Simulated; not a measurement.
# Cr(110) / 3 × (3 V(110), 3 Cr(110)) / Cr(110): do interface resistances add?, part 2 of 2

Do coherent reflections add up in Cr(110) / 3 × (3 V(110), 3 Cr(110)) / Cr(110)?

unnamed code; plane-wave DFT, PBE, PAW files; ballistic transport by layer matching (Landauer), zero bias; PAW set soft_1 (the session's first sound run).

So far. Step 2 (With 3 films): The lead's potential steps by 2.5 meV from period to period, small in itself. The program estimates the junction's conductance to 11 % from the k-mesh, 0.8 % from the leads' distance from neutral and 145 % from their steps; more lead layers would test the latter. Step 3 (With 4 films, bilayers 4): The conductance of the junction is 3.8e14 S/m², 4.4 % under the 4.0e14 S/m² of the last finished run, within the error estimates, leads' steps apart, of 11 and 12 %.

### Step 4. With 5 films, bilayers 5

The stack now holds 5 films; the k-mesh follows the cell, and the energies span -0.27 to 0.27 eV.

System of this step: Cr(110) / 5 × (3 V(110), 3 Cr(110)) / Cr(110). The cell holds 36 atoms: 21 Cr and 15 V. Cell: a = 2.498 Å, b = 2.498 Å, c = 78.160 Å, α = 90.0°, β = 90.0°, γ = 109.5°. It derives from Cr and V. Regions: lead, 9 atoms (9 Cr); films, 27 atoms (15 V and 12 Cr). The structure is stacked along c, and the current runs across the ab planes.

The input, input.yaml:

```yaml
crystal:
  lattice:
    - [1.44195, -2.0392252463, 0.0]
    - [1.44195, 2.0392252463, 0.0]
    - [0.0, 0.0, 78.1601574963]
  atoms:
    - { symbol: Cr, position: [0.0, 0.0, 0.013045171] }
    - { symbol: Cr, position: [0.5, 0.5, 0.0391355131] }
    - { symbol: Cr, position: [0.0, 0.0, 0.0652258552] }
    - { symbol: Cr, position: [0.5, 0.5, 0.0913161973] }
    - { symbol: V, position: [0.0, 0.0, 0.1194314622] }
    - { symbol: V, position: [0.5, 0.5, 0.14957165] }
    - { symbol: V, position: [0.0, 0.0, 0.1797118377] }
    - { symbol: Cr, position: [0.5, 0.5, 0.2078271026] }
    - { symbol: Cr, position: [0.0, 0.0, 0.2339174447] }
    - { symbol: Cr, position: [0.5, 0.5, 0.2600077868] }
    - { symbol: V, position: [0.0, 0.0, 0.2881230517] }
    - { symbol: V, position: [0.5, 0.5, 0.3182632395] }
    - { symbol: V, position: [0.0, 0.0, 0.3484034272] }
    - { symbol: Cr, position: [0.5, 0.5, 0.3765186921] }
    - { symbol: Cr, position: [0.0, 0.0, 0.4026090342] }
    - { symbol: Cr, position: [0.5, 0.5, 0.4286993763] }
    - { symbol: V, position: [0.0, 0.0, 0.4568146412] }
    - { symbol: V, position: [0.5, 0.5, 0.486954829] }
    - { symbol: V, position: [0.0, 0.0, 0.5170950167] }
    - { symbol: Cr, position: [0.5, 0.5, 0.5452102816] }
    - { symbol: Cr, position: [0.0, 0.0, 0.5713006237] }
    - { symbol: Cr, position: [0.5, 0.5, 0.5973909658] }
    - { symbol: V, position: [0.0, 0.0, 0.6255062307] }
    - { symbol: V, position: [0.5, 0.5, 0.6556464185] }
    - { symbol: V, position: [0.0, 0.0, 0.6857866062] }
    - { symbol: Cr, position: [0.5, 0.5, 0.7139018711] }
    - { symbol: Cr, position: [0.0, 0.0, 0.7399922132] }
    - { symbol: Cr, position: [0.5, 0.5, 0.7660825553] }
    - { symbol: V, position: [0.0, 0.0, 0.7941978202] }
    - { symbol: V, position: [0.5, 0.5, 0.824338008] }
    - { symbol: V, position: [0.0, 0.0, 0.8544781957] }
    - { symbol: Cr, position: [0.5, 0.5, 0.8825934606] }
    - { symbol: Cr, position: [0.0, 0.0, 0.9086838027] }
    - { symbol: Cr, position: [0.5, 0.5, 0.9347741448] }
    - { symbol: Cr, position: [0.0, 0.0, 0.9608644869] }
    - { symbol: Cr, position: [0.5, 0.5, 0.986954829] }
kpoints:
  mp_grid: { grid: [16, 16, 1] }
hamiltonian:
  xc: pbe
  pseudopotentials: { kind: paw, paw: { folder: soft_1 } }
scf:
  occupations: { method: fermi_dirac, width: 0.1 }
output:
  transmission:
    leads: [[0, 1]]
    kmesh: [30, 30]
    e_range: [-0.27, 0.27]
    de: 0.036
  write_potential: true
  write_density: true
  volumetric_format: npy
```

Command:

```bash
> dft run input.yaml --threads 4 --pin off --max-ram 8192MiB --backend cpu --events-out ev --progress --plain --runs-dir out
```

Numbers of over 12 decimals in the logs are rounded to 6 here.

What it wrote:

```text
[...]
Crystal: 36 atoms, lattice volume = 459.654 Å³
Basis set: ecut = 420 eV, 8911 PW (Γ)
Bands: 294, of which v1, the nominal top of the filled ones, is band 245 counted from 1 (244 counted from 0)
Symmetry: 8 space group operations
[...]
k-points: 73 of 256
[...]
--- Transmission ---
  basis      : 51 plane waves across, 97 finite elements along
  points     : 241, standing for a mesh of 30 x 30
[...]
filled         : 20.7 meV under the level at which it is neutral
    channels       : 8.600000e-1 a spin
[...]
slowest decay  : 0.0277 /Å at (-0.2667, 0.1333)
  junction   : crystal 0 to crystal 0, -0.70 to 75.42 Å
    transmission   : 2.674070e-1 a spin
[...]
resistance     : 1.7643e-3 Ω µm² beyond half of each lead's own
[key lines of the parts left out:]
SCF converged after 13 iterations
Free energy (F): -114619.024430 eV
Fermi energy:    17.390250 eV
```

Elapsed: 13 min, on 4 threads of Arm Neoverse V2, shared host; peak memory 6.7 GiB; 49 min of CPU time.

This step gave:

```
free energy                                                                : -114619.0244 eV
energy at zero smearing                                                    : -114618.4485 eV
Fermi energy                                                               : 17.39 eV
conductance of the junction                                                : 3.76e14 S/m²
junction conductance per cell                                              : 0.2854 G₀
estimated errors of the junction's conductance                             : 0.1, 1.7, 12.2, 4.7, 1.2 % (energy step, band edges, k-mesh, leads' steps, distance from neutral)
area resistance that the stack adds (contact term taken off, spin by spin) : 1.764 fΩ m²
```

Per spin. Table of transmission, zone mean by energy, zero at the Fermi level:

```tsv
energy (eV)	transmission, zone mean
-0.270	0.324
-0.234	0.320
-0.198	0.313
-0.162	0.315
-0.126	0.300
-0.090	0.325
-0.054	0.309
-0.018	0.289
0.018	0.267
0.054	0.272
0.090	0.292
0.126	0.297
0.162	0.292
0.198	0.286
0.234	0.292
0.270	0.299
```

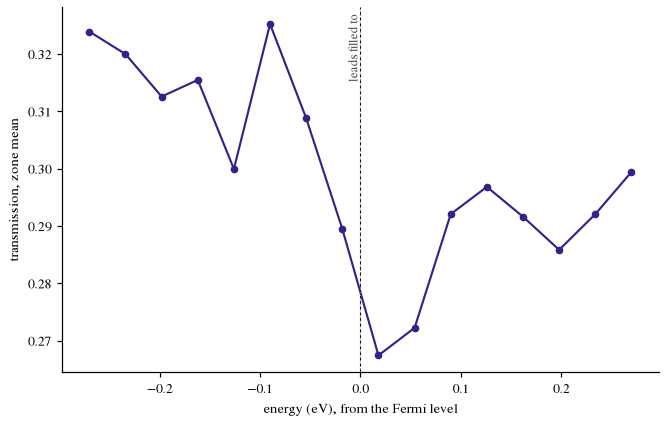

Transmission, zone mean, plotted against energy.

The conductance of the junction is 3.8e14 S/m², 1.4 % under the 3.8e14 S/m² of the last finished run, within the error estimates, leads' steps apart, of 12 and 12 %.

### Step 5. All levels side by side

Times are for 4 threads of Arm Neoverse V2, shared host. The series side by side:

```tsv
no.	bilayers	area resistance that the stack adds (contact term taken off, spin by spin) (fΩ m²)	conductance of the junction (S/m²)	time	memory (GiB)
1	3	1.610	3.99e14	9 min	3.5
2	4	1.726	3.82e14	7.3 min	5.5
3	5	1.764	3.76e14	13 min	6.7
```

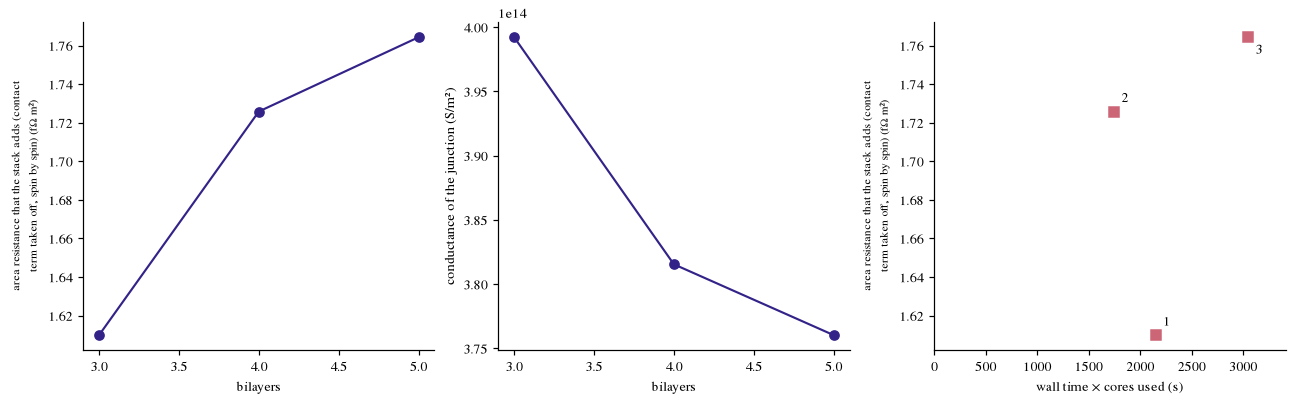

The series as plots; the last panel sets the first result against cost, with the runs numbered as in the table.

### Step 6. With 4 films

This step: plane-wave DFT, PBE, PAW files; ballistic transport by layer matching (Landauer), zero bias; changed: basis.ecutrho_ratio = 12, scf.eigensolver.kind = "davidson"; PAW set soft_1.

System of this step: Cr(110) / 4 × (3 V(110), 3 Cr(110)) / Cr(110). The cell holds 30 atoms: 18 Cr and 12 V. Its edges and angles: a = 2.498 Å, b = 2.498 Å, c = 64.975 Å, α = 90.0°, β = 90.0°, γ = 109.5°. It derives from Cr and V. Regions: lead, 9 atoms (9 Cr); films, 21 atoms (12 V and 9 Cr). The structure is stacked along c, and the current runs across the ab planes.

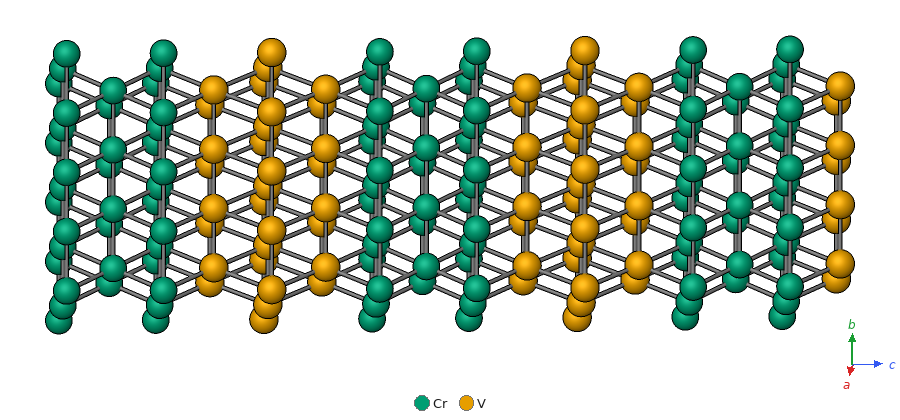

The cell of this step (chromium teal, vanadium orange). Drawn is a stretch of 33 Å of the 65 Å that the cell measures along c, seen along the normal of the bc plane, with neighbouring cells across it.

The input, input.yaml:

```yaml
crystal:
  lattice:
    - [1.44195, -2.0392252463, 0.0]
    - [1.44195, 2.0392252463, 0.0]
    - [0.0, 0.0, 64.9751962926]
  atoms:
    - { symbol: Cr, position: [0.0, 0.0, 0.0156923362] }
    - { symbol: Cr, position: [0.5, 0.5, 0.0470770085] }
    - { symbol: Cr, position: [0.0, 0.0, 0.0784616809] }
    - { symbol: Cr, position: [0.5, 0.5, 0.1098463532] }
    - { symbol: V, position: [0.0, 0.0, 0.1436668518] }
    - { symbol: V, position: [0.5, 0.5, 0.1799231766] }
    - { symbol: V, position: [0.0, 0.0, 0.2161795014] }
    - { symbol: Cr, position: [0.5, 0.5, 0.25] }
    - { symbol: Cr, position: [0.0, 0.0, 0.2813846723] }
    - { symbol: Cr, position: [0.5, 0.5, 0.3127693447] }
    - { symbol: V, position: [0.0, 0.0, 0.3465898433] }
    - { symbol: V, position: [0.5, 0.5, 0.3828461681] }
    - { symbol: V, position: [0.0, 0.0, 0.4191024929] }
    - { symbol: Cr, position: [0.5, 0.5, 0.4529229915] }
    - { symbol: Cr, position: [0.0, 0.0, 0.4843076638] }
    - { symbol: Cr, position: [0.5, 0.5, 0.5156923362] }
    - { symbol: V, position: [0.0, 0.0, 0.5495128348] }
    - { symbol: V, position: [0.5, 0.5, 0.5857691596] }
    - { symbol: V, position: [0.0, 0.0, 0.6220254844] }
    - { symbol: Cr, position: [0.5, 0.5, 0.655845983] }
    - { symbol: Cr, position: [0.0, 0.0, 0.6872306553] }
    - { symbol: Cr, position: [0.5, 0.5, 0.7186153277] }
    - { symbol: V, position: [0.0, 0.0, 0.7524358262] }
    - { symbol: V, position: [0.5, 0.5, 0.788692151] }
    - { symbol: V, position: [0.0, 0.0, 0.8249484759] }
    - { symbol: Cr, position: [0.5, 0.5, 0.8587689744] }
    - { symbol: Cr, position: [0.0, 0.0, 0.8901536468] }
    - { symbol: Cr, position: [0.5, 0.5, 0.9215383191] }
    - { symbol: Cr, position: [0.0, 0.0, 0.9529229915] }
    - { symbol: Cr, position: [0.5, 0.5, 0.9843076638] }
kpoints:
  mp_grid: { grid: [16, 16, 1] }
hamiltonian:
  xc: pbe
  pseudopotentials: { kind: paw, paw: { folder: soft_1 } }
scf:
  occupations: { method: fermi_dirac, width: 0.1 }
  eigensolver: { kind: davidson }
output:
  transmission:
    leads: [[0, 1]]
    kmesh: [30, 30]
    e_range: [-0.27, 0.27]
    de: 0.036
  write_potential: true
  write_density: true
  volumetric_format: npy
basis:
  ecutrho_ratio: 12
```

What it wrote:

```text
[...]
Crystal: 30 atoms, lattice volume = 382.114 Å³
Basis set: ecut = 420 eV, 7415 PW (Γ)
Bands: 245, of which v1, the nominal top of the filled ones, is band 204 counted from 1 (203 counted from 0)
Symmetry: 8 space group operations
[...]
k-points: 73 of 256
[...]
SCF iter   1: F=—  HF=-95823.483557 eV  |F-HF|=—  |Δ(HF+E_count)|=         —  Δρ=3.53e-1  dr2=6.89e3  ethr=1.00e-1  ⟨swp⟩=3.8  Hψ=49815  notcnv=0
[...]
SCF iter   4: F=—  HF=-95748.765748 eV  |F-HF|=—  |Δ(HF+E_count)|=   5.49e-1  Δρ=1.80e-2  dr2=9.01e0  ethr=4.07e-3  ⟨swp⟩=11.9  Hψ=86767  notcnv=1  defer=81
eigensolver tolerance schedule: the retry pair's looser diagonalisation over-reported the residual by 0.84 of it (diagonalisation noise at 0.96 of the residual, at the tolerance the schedule requests for it); recorded, not acted on — ethr = c·dr2/N_el stays at c = 1.0e-1
SCF iter   5: F=—  HF=-95748.502348 eV  |F-HF|=—  |Δ(HF+E_count)|=   2.63e-1  Δρ=6.51e-3  dr2=8.92e0  ethr=2.21e-3  ⟨swp⟩=4.0  Hψ=36350  notcnv=0
[...]
SCF iter  16: F=-95748.506456 eV  HF=-95748.506456 eV  |F-HF|=6.79e-8  |Δ(HF+E_count)|=   9.43e-9  Δρ=2.05e-6  dr2=6.91e-8  ethr=2.49e-11  ⟨swp⟩=6.3  Hψ=42883  notcnv=0  defer=2
the search or the solves at the SCF's close seem to have found levels that the self-consistency loop had missed (the run counts 1). By its estimate they hold 6.18e-10 electrons. The energies and the density leave them out; if the run goes on with those levels, later outputs use occupations computed again with them
SCF 1 converged in 16 iterations: F = -95748.506456 eV  dr2 = 6.91e-8
[...]
transmission: 1955 of 19521 steps passed
transmission: 3907 of 19521 steps passed
[...]
transmission: 19521 of 19521 steps passed
SCF converged after 16 iterations
Free energy (F): -95748.506456 eV
[...]
Internal energy: -95747.557281 eV  (E = F + TS)
E sigma→0 (E₀):  -95748.031868 eV
Entropy (-TS):   -0.949174 eV (-31.639 meV/atom)
Fermi energy:    17.435868 eV
[...]
--- Band table (eV; the first three rows and the last of 73) ---
  k-point 0: bands = [... 200 lower, 17.0221, 17.1108, 17.1582, 17.1598, 17.1613, 17.1781, 17.1802, 17.1841, ... 37 higher]
  k-point 1: bands = [... 200 lower, 17.0234, 17.0564, 17.0622, 17.1786, 17.1881, 17.2011, 17.2266, 17.2460, ... 37 higher]
  k-point 2: bands = [... 200 lower, 17.0372, 17.0393, 17.0734, 17.0829, 17.0956, 17.1066, 17.1262, 17.1767, ... 37 higher]
  k-point 72: bands = [... 200 lower, 18.2156, 18.3032, 18.3214, 18.3344, 18.3470, 18.3502, 18.4278, 18.4594, ... 37 higher]
--- Transmission ---
  basis      : 51 plane waves across, 81 finite elements along
  points     : 241, standing for a mesh of 30 x 30
[...]
filled         : 20.7 meV under the level at which it is neutral
    channels       : 8.600000e-1 a spin
[...]
slowest decay  : 0.0283 /Å at (-0.2667, 0.1333)
  junction   : crystal 0 to crystal 0, -0.70 to 62.24 Å
    transmission   : 2.636187e-1 a spin
[...]
resistance     : 1.7258e-3 Ω µm² beyond half of each lead's own
```

Elapsed: 9.3 min, on 4 threads; peak memory 5.4 GiB.

This step gave:

| Property | Result |
| --- | --- |
| free energy | -95748.5065 eV |
| energy at zero smearing | -95748.0319 eV |
| Fermi energy | 17.44 eV |
| conductance of the junction | 3.82e14 S/m² |
| junction conductance per cell | 0.2896 G₀ |
| estimated errors of the junction's conductance | 0.2, 1.1, 11.8, 4.8, 1.2 % (energy step, band edges, k-mesh, leads' steps, distance from neutral) |
| area resistance that the stack adds (contact term taken off, spin by spin) | 1.726 fΩ m² |

Per spin. Table of transmission, zone mean by energy, zero at the Fermi level:

```tsv
energy (eV)	transmission, zone mean
-0.270	0.305
-0.234	0.327
-0.198	0.311
-0.162	0.321
-0.126	0.313
-0.090	0.311
-0.054	0.328
-0.018	0.287
0.018	0.264
0.054	0.286
0.090	0.299
0.126	0.291
0.162	0.306
0.198	0.301
0.234	0.292
0.270	0.300
```

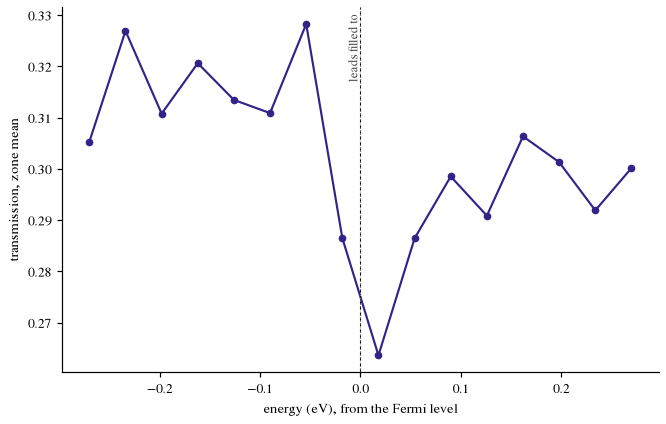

Transmission, zone mean, plotted against energy.

The conductance of the junction is unchanged within 0.05 %.

### Step 7. Outcome

```json
{
 "area resistance, 3 films": "1.61 fΩ m²",
 "area resistance, 4 films": "1.73 fΩ m²",
 "area resistance, 5 films": "1.76 fΩ m²"
}
```

In words: The stack adds 1.6 fΩ m² with 3 films and 1.8 fΩ m² with 5. From 4 films on no step exceeds the two runs' error estimates together, so further interfaces add little that these runs resolve. Atoms sit on ideal sites and aren't relaxed. The runs have no spin polarisation, although Cr can order magnetically, which would change the channels. The program's error estimate for the conductance, leads' steps apart, is near 12 %. The program's estimate of the error from the leads' steps alone runs to 145 %, although the steps are small; only longer leads would test it. V(110) is compressed by 4.7 % in plane to fit Cr(110), at its own atomic volume.

[Logs are printed without paths, hosts, clocks, repeated set-up lines and the standing remarks that a program may print on its own settings, such as how far it seeks lower states.]

[Hosts, paths, dates, database ids (printed as entryN), source tags and the programs' standing remarks are cut or masked in the printed files.]
